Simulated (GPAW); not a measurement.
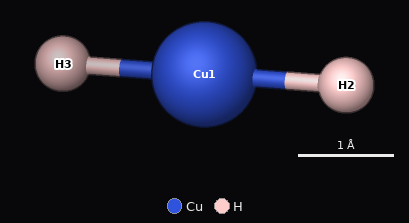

**Figure 1.** The input geometry (ball-and-stick view, seen at a tilt; atoms are numbered from 1 in the order of the input). Sticks mark near contacts. Bond lengths as drawn: Cu–H 1.55 Å.

Property calculation, with input and output: CuH$_{2}$ (charge −1)

- system: CuH$_{2}$, charge −1
- method: HSE06/plane waves, RKS, scalar-relativistic datasets (GPAW 26.7.0)

The geometry comes from this level: GFN2-xTB.

### Input file (cuh2_sp.py)
```python
from ase.io import read
from gpaw import GPAW, PW

system = read("cuh2.xyz")
system.center(vacuum=5.5)

calculator = GPAW(mode=PW(500),
                  occupations={"name": "fermi-dirac", "width": 0.01},
                  xc="HSE06",
                  maxiter=100,
                  symmetry="off",
                  charge=-1,
                  txt="-")
system.calc = calculator

energy = system.get_potential_energy()
print(f"Energy = {energy:.5f} eV")
forces = system.get_forces()
print("Forces (eV/Ang)")
for symbol, f in zip(system.symbols, forces):
    print(f'{symbol:2} {f[0]:9.4f} {f[1]:9.4f} {f[2]:9.4f}')
homo, lumo = calculator.get_homo_lumo()
print(f"HOMO                    {homo:.3f} eV")
print(f"LUMO: {lumo:.3f} eV")
print(f"Gap                     {lumo - homo:.3f} eV")
```

### File cuh2.xyz
```
3

Cu     0.000160     0.000090     0.000010
H     -0.017570    -0.021680     1.552660
H      0.017410     0.021590    -1.552670
```

Machine: 1 thread of AMD EPYC (Zen 3), 189 GiB of memory available, shared host.

Launch command:
```bash
python cuh2_sp.py > cuh2_sp.log
```

### Output
```
__  _  _
 | _ |_)|_||  |
 |__||  | ||/\| - 26.7.0

units:  Angstrom and eV
cores:  1
OpenMP: False

Versions:
  Python: 3.12.14
  ASE:    3.29.0
  Numpy:  2.5.5
  Scipy:  1.18.1
  Libxc:  7.0.0

Input parameters:
  mode=PW(ecut=500.0),
  charge=-1,
  maxiter=100,
  occupations=Occupations(name='fermi-dirac', width=0.01),
  symmetry=Symmetry(point_group=False, time_reversal=False),
  xc=XC(name='HSE06')

Diagonalizing LCAO Hamiltonian
Converting LCAO to pw mode
        .--------------------------.
       /|                          |
      / |                          |
     /  |                          |
    /   |                          |
   /    |                          |
  /     |                          |
 *      |                          |
 |      |                          |
 |      |                          |
 |      |         H                |
 |      |                          |
 |      |         Cu               |
 |      |                          |
 |      |         H                |
 |      |                          |
 |      |                          |
 |      .--------------------------.
 |     /                          /
 |    /                          /
 |   /                          /
 |  /                          /
 | /                          /
 |/                          /
 *--------------------------*

Atoms  # Å, Bohr magnetons
|   | symbol |        x |        y |        z |    initial magnetic moments |
|---|--------|----------|----------|----------|-----------------------------|
| 0 |     Cu | 5.517730 | 5.521770 | 7.052680 | ( 0.0000,  0.0000,  0.0000) |
| 1 |      H | 5.500000 | 5.500000 | 8.605330 | ( 0.0000,  0.0000,  0.0000) |
| 2 |      H | 5.534980 | 5.543270 | 5.500000 | ( 0.0000,  0.0000,  0.0000) |

Unit cell  # Å
| periodic |         x |         y |         z |   lengths |    angles |
|----------|-----------|-----------|-----------|-----------|-----------|
|       no | 11.034980 |  0.000000 |  0.000000 | 11.034980 | 90.000000 |
|       no |  0.000000 | 11.043270 |  0.000000 | 11.043270 | 90.000000 |
|       no |  0.000000 |  0.000000 | 14.105330 | 14.105330 | 90.000000 |

Number of symmetries: 1
Symmetry operations  # r_c * U_cc + t_c -> r_c
|   | kind |            matrix            |
|---|------|------------------------------|
| 0 |  E   |  1, 0, 0,  0, 1, 0,  0, 0, 1 |

BZ-sampling:
  Number of BZ points: 1
  Number of IBZ points: 1

  Monkhorst-Pack size: [1, 1, 1]
  Monkhorst-Pack shift: [0, 0, 0]

K-points  # in reciprocal-cell coordinates
|   |                                coordinates |     weight |
|---|--------------------------------------------|------------|
| 0 | (  0.00000000,   0.00000000,   0.00000000) | 1.00000000 |

Plane wave coefficients: 21812
Cutoff: 500.0 eV

Spin-components: 1 (collinear spins)
Bands:           11
Projectors:      12
Spin-degeneracy: 2
Datatype:        float64

  Storage: CPU
  Wave functions: 3_838_912 bytes (3_838_912 per core)
  Projectors: 7_328_832 bytes (7_328_832 per core)

Parallelization:
  kpt:    1
  domain: 1
  band:   1

Density:
  Valence electrons: 13.0
  Components: 1
  Grid points: [60 60 75]
  Charge: -1.0  # |e|

Potential:
  Grid points: [60 60 75]

species:
  Cu:
    name:    Copper
    Z:       29.0
    valence: 11
    core:    18
    charge:  0.0  # [|e|]
    file:    Cu.PBE.gz
    compensation charges:
      type: gauss
      rc: 0.33  # [Å]
      lmax: 2
    cutoffs:
      filter: 2.06  # [Å]
      core: 2.43  # [Å]
    projectors
    | kind |    occ | energy [eV] | rcut [Å] |
    |------|--------|-------------|----------|
    |   4s |  1.000 |      -4.609 |    1.164 |
    |   4p |  0.000 |      -0.698 |    1.164 |
    |   3d | 10.000 |      -5.039 |    1.058 |
    |    s |        |      22.603 |    1.164 |
    |    p |        |      26.513 |    1.164 |
    |    d |        |      22.172 |    1.058 |

    Using partial waves for Cu as LCAO basis

  H:
    name:    Hydrogen
    Z:       1.0
    valence: 1
    core:    0
    charge:  0.0  # [|e|]
    file:    H.PBE.gz
    compensation charges:
      type: gauss
      rc: 0.15  # [Å]
      lmax: 2
    cutoffs:
      filter: 0.85  # [Å]
      core: 0.53  # [Å]
    projectors
    | kind |    occ | energy [eV] | rcut [Å] |
    |------|--------|-------------|----------|
    |   1s |  1.000 |      -6.494 |    0.476 |
    |    s |        |      20.717 |    0.476 |
    |    p |        |       0.000 |    0.476 |

    Using partial waves for H as LCAO basis

Reference energy: -45046.432166  # eV

eigensolver:
  PPCG
  Converge bands: occupied
  niter=2

density mixing:
  MSR1-Mixer
  Pratt-step length: 0.05
  Maximum mixing coefficient: 0.75
  Old densities: 10
  SVD Regularization: 0.005
  Good broyden scale: 1.0
  Trust region scale: 1.0
  Backstep threshold: 4.0
  History deletion threshold: 6.0
  Fourier metric: weight=20.0, sigma=0.015

occupation numbers:
  Fermi-Dirac:
    width: 0.0100  # eV

poisson solver:
  ecut: 4000.0  # eV
  # using Gaussian-shaped compensation charge: e^(-alpha r^2)
  alpha: 0.10590216751759933   # bohr^-2
xc functional:
  name: HYB_GGA_XC_HSE06 with 2 nearest neighbor stencil

Initialization done in: 6.812 s

convergence criteria:
- Maximum [total energy] change in last 3 cyles: 0.0005 eV / valence electron
- Maximum integral of absolute [dens]ity change: 0.0001 electrons / valence electron
- Maximum integral of absolute [eigenst]ate change: 4e-08 eV^2 / valence electron
maximum number of iterations: 100

IBZ(<points: 1, symmetries: 1>)
Occupied bands: 7
Transforming wave functions from IBZ to BZ: 0.046 seconds
Distributing wave functions and iFFT-ing to real space: 0.170 seconds
SCF iterations
|iter     |     time |      energy | eigst |  dens |
|---------|----------|-------------|-------|-------|
|iter:   1| 00:00:16 | -461.413750 | +0.15 |       |
|iter:   2| 00:00:33 |  -16.750783 | +0.26 | -0.87 |
|iter:   3| 00:00:50 |  -17.954715 | -0.40 | -1.00 |
|iter:   4| 00:01:07 |  -20.563575 | -0.60 | -0.74 |
|iter:   5| 00:01:24 |  -21.901789 | -0.88 | -0.42 |
|iter:   6| 00:01:42 |  -16.603440 | +0.01 | -0.42 |
|iter:   7| 00:02:02 |  -18.745695 | -1.19 | -0.47 |
|iter:   8| 00:02:18 |  -13.967737 | -0.10 | -0.46 |
|iter:   9| 00:02:36 |  -15.625091 | -1.42 | -0.50 |
|iter:  10| 00:02:55 |  -18.443775 | -0.66 | -0.50 |
|iter:  11| 00:03:12 |  -18.592339 | -1.28 | -0.49 |
|iter:  12| 00:03:30 |  -12.448460 | +0.84 | -0.48 |
|iter:  13| 00:03:47 |  -17.569073 | +0.53 | -1.06 |
|iter:  14| 00:04:06 |  -16.590852 | -0.68 | -1.03 |
|iter:  15| 00:04:25 |  -16.490177 | -1.22 | -1.26 |
|iter:  16| 00:04:45 |  -16.477370 | -2.65 | -1.36 |
|iter:  17| 00:05:03 |  -16.452437 | -2.43 | -1.40 |
|iter:  18| 00:05:23 |  -16.370256 | -1.68 | -1.51 |
|iter:  19| 00:05:41 |  -16.362500 | -1.60 | -1.64 |
|iter:  20| 00:05:59 |  -16.376778 | -2.58 | -2.00 |
|iter:  21| 00:06:19 |  -16.376747 | -4.22 | -2.25 |
|iter:  22| 00:06:36 |  -16.377191c| -3.27 | -2.44 |
|iter:  23| 00:06:54 |  -16.377362c| -4.24 | -3.15 |
|iter:  24| 00:07:13 |  -16.377415c| -4.78 | -3.29 |
|iter:  25| 00:07:32 |  -16.377420c| -6.34 | -3.80 |
|iter:  26| 00:07:49 |  -16.377420c| -5.76 | -4.10c|
|iter:  27| 00:08:06 |  -16.377422c| -6.90 | -4.17c|
|iter:  28| 00:08:24 |  -16.377422c| -6.84 | -4.58c|
|iter:  29| 00:08:42 |  -16.377422c| -8.11c| -5.05c|

Converged in 29 steps
SCF loop duration: 515.512 s (17.776 s/step)
Energy contributions relative to reference atoms: (reference = -45046.432166)

Energy contributions:
  Kinetic:           6.476202
  Coulomb:          -5.582046
  Zero:              0.025419
  External:          0.000000
  Xc:              431.904455
  Entropy:          -0.000000
  Spinorbit:         0.000000
  Hybrid_Xc_Cc:      -372.982625
  Hybrid_Xc_Vc:       -37.585376
  Hybrid_Xc_Vv:       -38.633452
  ----------------------------
  Free energy:     -16.377422
  Extrapolated:    -16.377422

dipole moment: (-5.517574, -5.521683, -7.052667)  # |e|*Ang

Fermi level: 0.873
Eigenvalues  # (at kpt = [0.000, 0.000, 0.000])
| band index |      eig [eV] | occ [0-2] |
|------------|---------------|-----------|
|          0 |        -3.214 |     2.000 |
|          1 |        -1.014 |     2.000 |
|          2 |        -1.014 |     2.000 |
|          3 |        -0.871 |     2.000 |
|          4 |        -0.870 |     2.000 |
|          5 |        -0.584 |     2.000 |
|          6 |        -0.112 |     2.000 |
|          7 |         2.117 |     0.000 |
|          8 |         2.902 |     0.000 |
|          9 |         2.921 |     0.000 |
|         10 |         3.300 |     0.000 |

Gap: 2.229 eV
Transition (v -> c):
  (s=0, k=0, n=6, [0.00, 0.00, 0.00]) -> (s=0, k=0, n=7, [0.00, 0.00, 0.00])
No difference between direct/indirect transitions
vacuum-level: 2.039  # V
Energy = -16.37742 eV

Forces  # eV/Ang
|        x |        y |        z |
|----------|----------|----------|
| -0.00068 | -0.00037 | -0.00020 |  # Cu   0
| -0.00026 | -0.00055 |  0.04054 |  # H    1
|  0.00095 |  0.00094 | -0.04034 |  # H    2

Force computation time: 2.173  # s
Forces (eV/Ang)
Cu   -0.0007   -0.0004   -0.0002
H    -0.0003   -0.0006    0.0405
H     0.0010    0.0009   -0.0403
HOMO                    -0.112 eV
LUMO: 2.117 eV
Gap                     2.229 eV
```

### Key numbers

```csv
quantity,value
outcome,converged
energy relative to the program's reference atoms,−16.3774 eV
largest force,0.041 eV/Å
wall time,8.8 min
peak memory,0.61 GiB
```
